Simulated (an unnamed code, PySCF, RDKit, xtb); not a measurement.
**Solving CH6AlSSi+, step by step**

Task: start from the formula CH6AlSSi+ (charge +1), draw up candidate structures, narrow them down in stages, and characterise the one that lies lowest at 298.15 K.

Plan: many cheap relaxations first (GFN2-xTB), then density-functional screening, relaxation at B3LYP-D3(BJ)/def2-SVP, vibrations and a final energy. The numbers are computed, not measured.

7 further runs of the same task are left out: 7 set aside as unsound or not needed.

## Step 1: Candidates

A program enumerates the bonding patterns with one Lewis structure each (two rings at most, one unusual centre or charged pair), with their diastereomers. O–O, O–halogen and N–halogen bonds and N–N–N chains are not drawn. That gives 73 candidates.

c011 [AlH2][S@+]1C[SiH2]1; c018 [SiH3][CH+][AlH][SH]; c027 [AlH2]/[CH]=[S+]/[SiH3]; c034 [SiH3][C@@H]1[AlH][SH+]1; c040 [CH3][Al]1[SiH2][SH+]1; c042 [AlH2]/[SiH]=C\[SH2+]; c077 [SH2+][Al]1[CH2][SiH2]1; c080 [AlH2]/[S+]=C/[SiH3]; c088 [SiH2]=[CH][AlH][SH2+]; c105 [CH2]1[AlH][SH+][SiH2]1; c119 [AlH2][C@H]([SiH2+])S; c124 C[SiH2][S][AlH+]; c136 [AlH+][SiH2]CS; c151 C/[S+]=[SiH]\[AlH2]; c172 CS[SiH2][AlH+]; c188 [AlH2][S]C[SiH2+]; c192 C[Si@@H]1[AlH][SH+]1; c197 [AlH2][C](=[SiH2])[SH2+]; c205 [SiH3][S@+]1[CH2][AlH]1; c224 C=[Si]([AlH2])[SH2+]; c225 [AlH2]/[SiH]=C/[SH2+]; c254 [AlH2][SiH2]C=[SH+]; c266 [SH2+][C@@H]1[AlH][SiH2]1; c307 [SiH3][Al+][CH2]S; c349 C[Si@H]([AlH+])S; c360 [AlH2]/[CH]=[SiH]/[SH2+]; c362 [SH2+][Si@@H]1[CH2][AlH]1; c375 [AlH2][C]([SiH3])=[SH+]; c391 [AlH+][C@H]([SiH3])S; c397 [AlH2][CH2][S+]=[SiH2]; c412 [CH2+][Si@H]([AlH2])S; c418 [AlH+][S]C[SiH3]; c430 [AlH2]/[CH]=[SiH]\[SH2+]; c444 [AlH2][C@@H]1[SiH2][SH+]1; c464 [CH2]1[AlH][SiH2][SH+]1; c472 [CH3][Al]([SiH2+])[SH]; c495 [CH3][Al+][S][SiH3]; c504 C[SiH2][Al+][SH]; c517 C/[SiH]=[S+]\[AlH2]; c550 [SiH3][CH2][Al+][SH]; and 33 more.

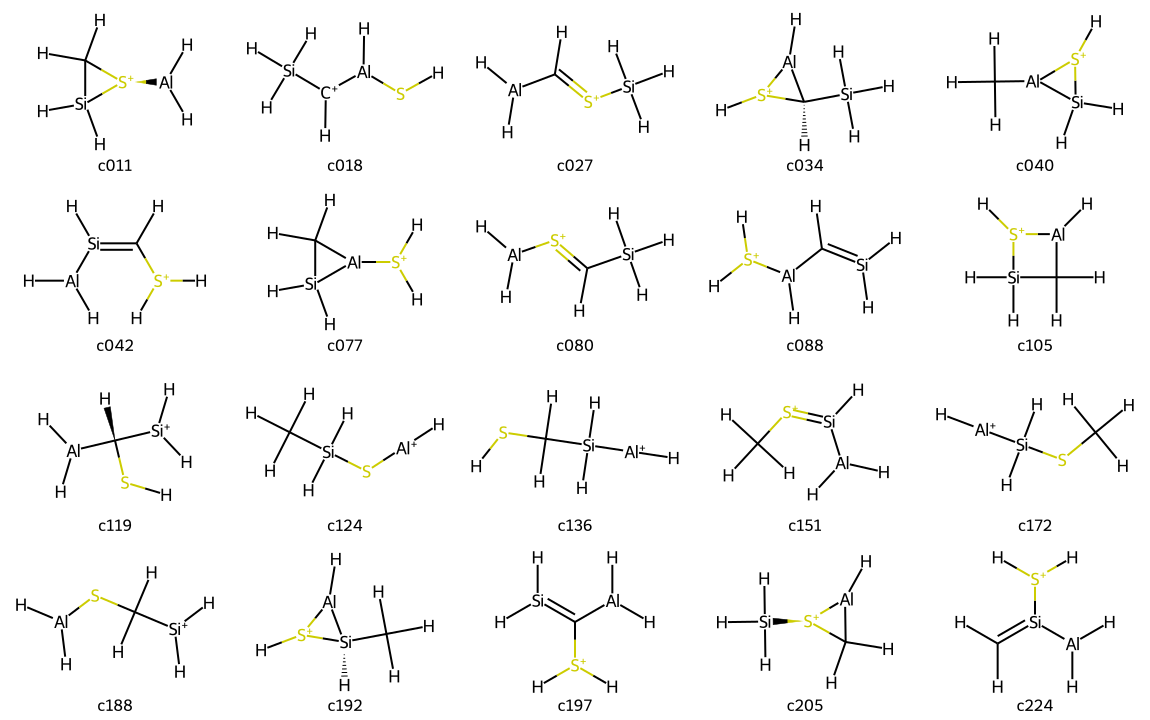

Structural formulas of the candidates (the first 20).

Candidates are built by distance geometry, with a force field where one applies, in up to four conformers (letters a to d). 16 starts with atoms placed at random are added, to find patterns that the rules miss.

## Step 2: Search with GFN2-xTB

All 112 starts are relaxed the same way. One of them, c716a (enumerated, embedded by distance geometry and UFF), in full:

Input file start.xyz:

```xyz
10
c716a
C      2.578715     2.384156    -0.066607
Al     0.734995     1.407640     2.284890
S      2.480844     1.746424     1.201796
Si     1.118756     3.102673    -0.908485
H     -0.674715     1.933698     1.757179
H      0.823348     0.661816     3.704753
H      3.541324     2.519860    -0.488035
H      0.163993     2.036549    -1.242340
H      1.586177     3.710935    -2.221858
H      0.470240     4.145772    -0.117553
```

Started as:

```sh
$ xtb start.xyz --gfn 2 --opt --chrg 1
```

Output, cut to the lines that bear on the results:

```text
* xtb version 6.7.1
[...]
          :  # basis functions                  40          :
[...]
          :  # electrons                        22          :
[...]
          :  Hamiltonian                  GFN2-xTB          :
[...]
          :  net charge                          1          :
          :  unpaired electrons                  0          :
[...]
   *** convergence criteria satisfied after 14 iterations ***
[...]
   *** GEOMETRY OPTIMIZATION CONVERGED AFTER 10 ITERATIONS ***
[...]
   *** convergence criteria satisfied after 3 iterations ***
[...]
         ::                     SUMMARY                     ::
         :::::::::::::::::::::::::::::::::::::::::::::::::::::
         :: total energy             -10.774023211399 Eh    ::
         :: gradient norm              0.000547048174 Eh/a0 ::
         :: HOMO-LUMO gap              1.332058327882 eV    ::
         ::.................................................::
         :: SCC energy               -10.870392424615 Eh    ::
         :: -> isotropic ES            0.126220751330 Eh    ::
         :: -> anisotropic ES         -0.007045039254 Eh    ::
         :: -> anisotropic XC         -0.007173497228 Eh    ::
         :: -> dispersion             -0.006249741221 Eh    ::
         :: repulsion energy           0.096369213216 Eh    ::
         :: add. restraining           0.000000000000 Eh    ::
         :: total charge               1.000000000000 e     ::
         :::::::::::::::::::::::::::::::::::::::::::::::::::::
[...]
        11        2.0000           -0.5752027             -15.6521 (HOMO)
        12                         -0.5262505             -14.3200 (LUMO)
[...]
          | TOTAL ENERGY              -10.774023211399 Eh   |
          | GRADIENT NORM               0.000547048174 Eh/α |
          | HOMO-LUMO GAP               1.332058327882 eV   |
           -------------------------------------------------
[...]
```

Hardware: 2 threads of Arm Neoverse V1, shared host.

## Step 3: The minima found

112 of the 112 relaxations converged; 23 ended on a minimum already found. 89 distinct structures remain, the lowest 22 here:

```csv
label,start,SMILES after,spin,energy (kcal/mol),note
c495a,drawn,[CH3][Al+][S][SiH3],singlet,0.0,
c600b,drawn,[CH3][AlH][S+]=[SiH2],singlet,1.3,
c517a,drawn,C/[SiH]=[S+]\[AlH2],singlet,2.0,
c680a,drawn,C/[SiH]=[S+]/[AlH2],singlet,2.1,
c600a,drawn,[CH3][AlH][S+]=[SiH2],singlet,5.3,
c856,random and drawn,C[SiH2][S][AlH+],singlet,7.7,
c192a,drawn,C[SiH+][AlH][SH],singlet,16.7,bonds changed
c624b,drawn,C[SiH+][AlH][SH],singlet,17.1,
c624a,drawn,C[SiH+][AlH][SH],singlet,17.1,
c847b,drawn,[SiH2+][CH2][AlH][SH],singlet,18.5,
c593b,drawn,[CH2]1[AlH][SH+][SiH2]1,singlet,18.8,bonds changed
c703a,drawn,[CH3][Si]1[AlH2][SH]1 ‡,singlet,18.9,bonds changed
c570a,drawn,[SiH2+][CH2][AlH][SH],singlet,19.1,bonds changed
c472a,drawn,[CH3][Al]([SiH2+])[SH],singlet,20.4,
c040a,drawn,[CH3][Al]([SiH2+])[SH],singlet,20.6,bonds changed
c504a,drawn,C[SiH2][Al+][SH],singlet,21.1,
c950,random,[CH3][AlH][SiH][SH] ‡,singlet,24.1,
c575a,drawn,[CH3][AlH][SiH][SH] ‡,singlet,25.2,
c791a,drawn,C[S][AlH][SiH2+],singlet,25.5,
c563a,drawn,C[S][Al+][SiH3],singlet,25.6,
c575b,drawn,[CH3][AlH][SiH][SH] ‡,singlet,25.6,
c188a,drawn,[AlH2][S@+]1C[SiH2]1,singlet,26.0,bonds changed
```

‡ marks the bonded skeleton alone, with all bonds drawn single: no Lewis structure was assigned that passes a check against the bond lengths.

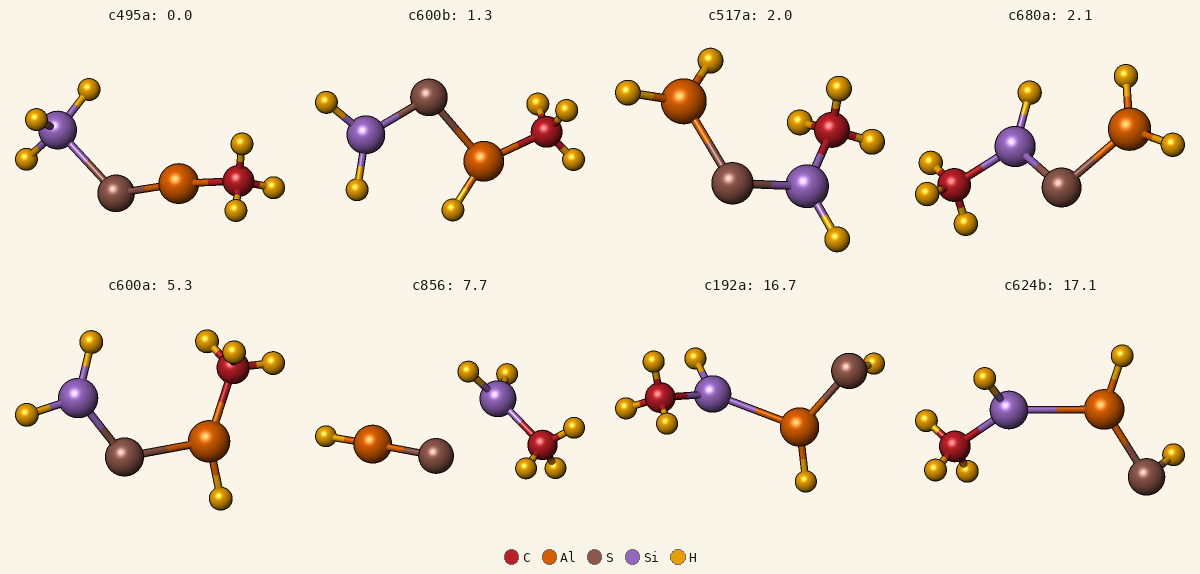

The 8 lowest minima that did not fall apart, with their GFN2-xTB energies in kcal/mol.

## Step 4: Screening with a density functional

A choice of the minima (the low ones first, few conformers of a pattern, up to a cap) and the lowest that fell apart get a single point at r2SCAN-D4/def2-SVP on the tight-binding geometry, and one at HF/STO-3G for comparison. The lowest singlets are also tried as triplets at the same geometry (label ending in t). Within 40 kcal/mol but not screened, among others: c624a, c575a, c791a, c563a, c575b, c188a, c550a, c761a, c011a, c911a and 12 more. The first, c495a:

Input file input.yaml:

```yaml
crystal:
  periodic: [false, false, false]
  atoms:
    - {symbol: C, position_ang: [0.175225, 1.740525, 2.930879]}
    - {symbol: Al, position_ang: [1.221896, 1.788241, 1.270863]}
    - {symbol: S, position_ang: [2.449014, 1.686604, -0.457676]}
    - {symbol: Si, position_ang: [2.278611, 3.169202, -2.212002]}
    - {symbol: H, position_ang: [-0.342497, 0.774891, 3.032959]}
    - {symbol: H, position_ang: [0.831406, 1.864817, 3.805129]}
    - {symbol: H, position_ang: [-0.581613, 2.535699, 2.958830]}
    - {symbol: H, position_ang: [3.336377, 2.589724, -3.024731]}
    - {symbol: H, position_ang: [2.546794, 4.454059, -1.575863]}
    - {symbol: H, position_ang: [0.904401, 2.978824, -2.662112]}
basis:
  gaussian:
    orbitals: def2-SVP
total_charge: 1
hamiltonian:
  xc: {name: r2SCAN}
  dispersion: d4
scf:
  lower_state_search: off
```

Started as:

```sh
$ dft run input.yaml --threads 2 --pin off --max-ram 4350MiB --events-out events.jsonl --progress --plain --runs-dir runs
```

Output, cut to the lines that bear on the results:

```text
Warning: RAYON_NUM_THREADS=2 ignored (pool sized by the plan → 2); use --threads N
Functional definition: r2SCAN
  name "r2SCAN"
[...]
1100 factors; their error is unknown
[...]
mean field -26427.19317343 eV, -971.1814361288 hartree, gradient 2.5e-6 eV, S^2 0.000000; 0 other end points of the search recorded, 0 dependent functions left out
reference -26427.19318595 eV, -971.1814365886 hartree; 27, 27 occupied and 71, 71 virtual orbitals, 1100 factors
Total energy: -26427.23943371 eV, -971.1831361625 hartree
Checks for a lower state left out: stability, starts, cluster_reference, orbital_swaps, neighbouring_geometries, increment
```

Wall time 1.9 s (2 threads of Arm Neoverse V1, shared host).

Relative energies in kcal/mol, each column from its lowest structure that stays in one piece:

```csv
label,SMILES,spin,GFN2-xTB,HF/STO-3G,r2SCAN-D4/def2-SVP
c495a,[CH3][Al+][S][SiH3],singlet,0.0,7.2,0.0
c593b,[CH2]1[AlH][SH+][SiH2]1,singlet,18.8,0.0,3.6
c856,C[SiH2][S][AlH+],singlet,7.7,24.6,7.7
c680a,C/[SiH]=[S+]/[AlH2],singlet,2.1,16.4,7.8
c504a,C[SiH2][Al+][SH],singlet,21.1,8.9,8.2
c517a,C/[SiH]=[S+]\[AlH2],singlet,2.0,17.0,8.9
c600b,[CH3][AlH][S+]=[SiH2],singlet,1.3,19.7,11.1
c600a,[CH3][AlH][S+]=[SiH2],singlet,5.3,22.6,14.5
c040a,[CH3][Al]([SiH2+])[SH],singlet,20.6,42.0,20.4
c472a,[CH3][Al]([SiH2+])[SH],singlet,20.4,42.4,20.9
c847b,[SiH2+][CH2][AlH][SH],singlet,18.5,40.0,24.1
c570a,[SiH2+][CH2][AlH][SH],singlet,19.1,42.4,27.8
c192a,C[SiH+][AlH][SH],singlet,16.7,33.3,32.3
c624b,C[SiH+][AlH][SH],singlet,17.1,33.3,33.5
c950,[CH3][AlH][SiH][SH] ‡,singlet,24.1,53.7,41.8
c703a,[CH3][Si]1[AlH2][SH]1 ‡,singlet,18.9,50.2,42.2
c495at,[CH3][Al+][S][SiH3],triplet,–,–,94.3
c856t,C[SiH2][S][AlH+],triplet,–,–,95.6
c593bt,[CH2]1[AlH][SH+][SiH2]1,triplet,–,–,108.9
c619,[CH]1[SiH][AlH2][S]1.[H][H] ‡,singlet,71.1,167.5,126.4
```

‡ marks the bonded skeleton alone, with all bonds drawn single: no Lewis structure was assigned that passes a check against the bond lengths.

Measured from c495a, GFN2-xTB misplaces c703a by 23 kcal/mol against r2SCAN-D4/def2-SVP, so minima dropped on its energies alone could hide the lowest isomer.

## Step 5: Patterns that tight binding lost

Some ordinary bonding patterns rearranged or fell apart under GFN2-xTB. Their starts are relaxed at r2SCAN-D4/def2-SVP instead (label ending in r). The first, c040ar:

Input file input.yaml:

```yaml
crystal:
  periodic: [false, false, false]
  atoms:
    - {symbol: C, position_ang: [0.374081, 2.402364, 2.410298]}
    - {symbol: Al, position_ang: [1.294914, 2.236766, 0.725488]}
    - {symbol: S, position_ang: [3.095579, 1.774034, -0.540593]}
    - {symbol: Si, position_ang: [1.455752, 2.296262, -1.663438]}
    - {symbol: H, position_ang: [0.016810, 3.438380, 2.572309]}
    - {symbol: H, position_ang: [0.982909, 2.180770, 3.233767]}
    - {symbol: H, position_ang: [-0.550214, 1.717250, 2.403634]}
    - {symbol: H, position_ang: [0.700553, 1.226361, -2.356005]}
    - {symbol: H, position_ang: [1.529434, 3.635476, -2.227518]}
    - {symbol: H, position_ang: [4.004066, 2.770192, -0.525690]}
basis:
  gaussian:
    orbitals: def2-SVP
total_charge: 1
hamiltonian:
  xc: {name: r2SCAN}
  dispersion: d4
scf:
  lower_state_search: "off"
relax:
  f_tol: 0.01
```

Started as:

```sh
$ dft run input.yaml --threads 2 --pin off --max-ram 4350MiB --events-out events.jsonl --progress --plain --runs-dir runs
```

Output, cut to the lines that bear on the results:

```text
Warning: RAYON_NUM_THREADS=2 ignored (pool sized by the plan → 2); use --threads N
[...]
Functional definition: r2SCAN
  name "r2SCAN"
[...]
1100 factors; their error is unknown
[...]
mean field -26425.61041682 eV, -971.1232708961 hartree, gradient 5.6e-6 eV, S^2 0.000000; 0 other end points of the search recorded, 0 dependent functions left out
[...]
reference -26425.61042830 eV, -971.1232713178 hartree; 27, 27 occupied and 71, 71 virtual orbitals, 1100 factors
[...]
Atom 6 at    -0.484301     1.796546     2.621651 Å, force     0.000872     0.002807    -0.000467 eV/Å
Atom 7 at     0.990341     1.179788    -2.608217 Å, force     0.001010     0.002770     0.002064 eV/Å
Atom 8 at     1.704659     3.581510    -2.455082 Å, force    -0.001487     0.001822    -0.001323 eV/Å
Atom 9 at     3.665573     2.866676    -0.257117 Å, force     0.002756     0.004224    -0.000171 eV/Å
Dipole moment:    -0.270910     0.319443     0.120865 e Å
Checks for a lower state left out: stability, starts, cluster_reference, orbital_swaps, neighbouring_geometries, increment
```

Run time: 33 s. Hardware: 2 threads of Arm Neoverse V1, shared host; peak memory 0.15 GiB.

Energies at r2SCAN-D4/def2-SVP after that relaxation, from the lowest structure of the screen (which was not relaxed at this level):

```csv
label,SMILES,spin,energy (kcal/mol)
c040ar,[CH3][Al]1[SiH2][SH+]1,singlet,11.3
c192ar,C[Si@@H]1[AlH][SH+]1,singlet,13.2
c224ar,C=[Si]([AlH2])[SH2+],singlet,67.5
c254ar,[AlH2][SiH2]C=[SH+],singlet,68.0
```

## Step 6: Relaxing the best candidates

6 candidates are relaxed at B3LYP-D3(BJ)/def2-SVP (chosen among the lowest in one piece). The first, c495a:

Input file input.yaml:

```yaml
crystal:
  periodic: [false, false, false]
  atoms:
    - {symbol: C, position_ang: [0.175225, 1.740525, 2.930879]}
    - {symbol: Al, position_ang: [1.221896, 1.788241, 1.270863]}
    - {symbol: S, position_ang: [2.449014, 1.686604, -0.457676]}
    - {symbol: Si, position_ang: [2.278611, 3.169202, -2.212002]}
    - {symbol: H, position_ang: [-0.342497, 0.774891, 3.032959]}
    - {symbol: H, position_ang: [0.831406, 1.864817, 3.805129]}
    - {symbol: H, position_ang: [-0.581613, 2.535699, 2.958830]}
    - {symbol: H, position_ang: [3.336377, 2.589724, -3.024731]}
    - {symbol: H, position_ang: [2.546794, 4.454059, -1.575863]}
    - {symbol: H, position_ang: [0.904401, 2.978824, -2.662112]}
basis:
  gaussian:
    orbitals: def2-SVP
total_charge: 1
hamiltonian:
  xc: {name: B3LYP}
  dispersion: d3bj
scf:
  lower_state_search: off
relax:
  f_tol: 0.003
```

Started as:

```sh
$ dft run input.yaml --threads 2 --pin off --max-ram 4350MiB --events-out events.jsonl --progress --plain --runs-dir runs
```

Output, cut to the lines that bear on the results:

```text
Warning: RAYON_NUM_THREADS=2 ignored (pool sized by the plan → 2); use --threads N
[...]
Functional definition: B3LYP
  name "B3LYP"
[...]
1005 factors; integrals over basis functions are off by at most 4.2e-4 eV
[...]
mean field -26431.76166491 eV, -971.3493250938 hartree, gradient 1.9e-6 eV, S^2 0.000000; 0 other end points of the search recorded, 0 dependent functions left out
[...]
Atom 6 at    -0.463739     2.676761     2.584907 Å, force     0.000025     0.000144    -0.000219 eV/Å
Atom 7 at     3.151106     2.774195    -2.991963 Å, force     0.000066     0.000180    -0.000166 eV/Å
Atom 8 at     2.407437     4.348420    -1.222154 Å, force    -0.000004    -0.000114    -0.000047 eV/Å
Atom 9 at     0.766040     2.876530    -2.310201 Å, force     0.000095     0.000032    -0.000036 eV/Å
Dipole moment:    -0.527661     0.090379     0.681462 e Å
Checks for a lower state left out: stability, starts, cluster_reference, orbital_swaps, neighbouring_geometries, increment
```

Run time: 22 s. Hardware: 2 threads of Arm Neoverse V1, shared host; peak memory 0.17 GiB.

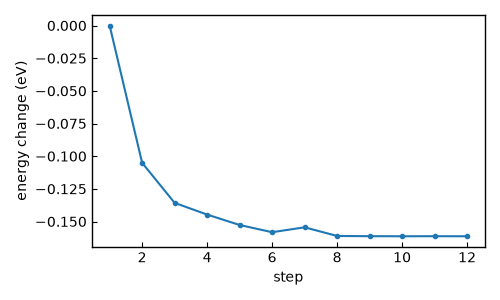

Energy along the run, all evaluated steps.

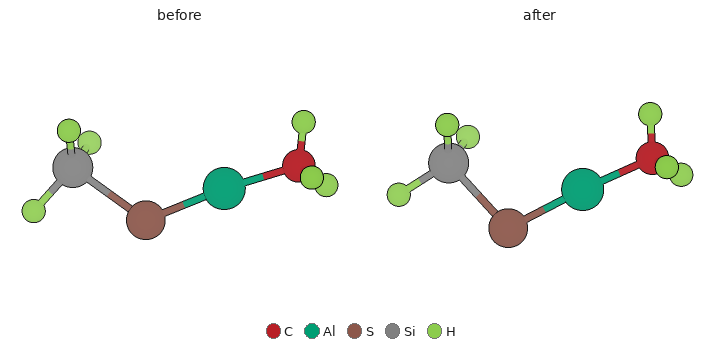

Before and after, at one scale.

After the run. Bond lengths: C1–Al2 1.918 Å, Al2–S3 2.100 Å, S3–Si4 2.253 Å, C1–H5 1.103 Å, C1–H6 1.103 Å, C1–H7 1.103 Å, Si4–H8 1.477 Å, Si4–H9 1.482 Å, Si4–H10 1.482 Å. Some angles: C1–Al2–S3 176.7°, Al2–S3–Si4 106.2°, Al2–C1–H5 109.9°, Al2–C1–H6 109.9°, Al2–C1–H7 109.9°, S3–Si4–H8 101.1°, S3–Si4–H9 107.2°, S3–Si4–H10 107.2°, H5–C1–H6 109.2°, H5–C1–H7 109.0°.

## Step 7: After refinement

```csv
label,spin,r2SCAN-D4/def2-SVP (kcal/mol),"B3LYP-D3(BJ)/def2-SVP, relaxed (kcal/mol)",time,note
c856,singlet,7.7,0.0,68 s,rearranged to [CH3][SiH]1[H][AlH][S]1 ‡
c495a,singlet,0.0,2.3,22 s,
c593b,singlet,3.6,7.3,41 s,
c680a,singlet,7.8,8.9,59 s,
c517a,singlet,8.9,10.0,70 s,
c504a,singlet,8.2,12.1,18 s,
```

‡ marks the bonded skeleton alone, with all bonds drawn single: no Lewis structure was assigned that passes a check against the bond lengths.

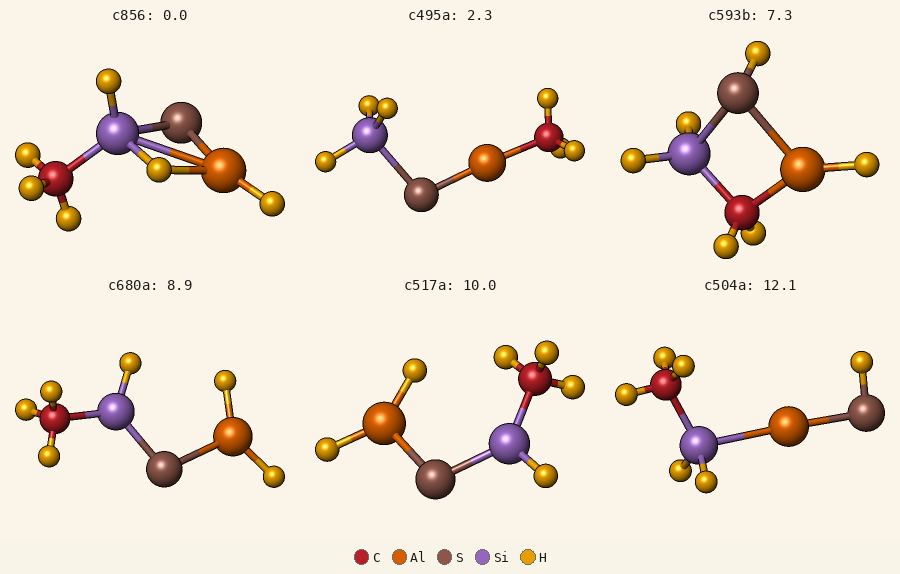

The relaxed structures, with energies at B3LYP-D3(BJ)/def2-SVP in kcal/mol.

(Part 1 of 3 ends here.)
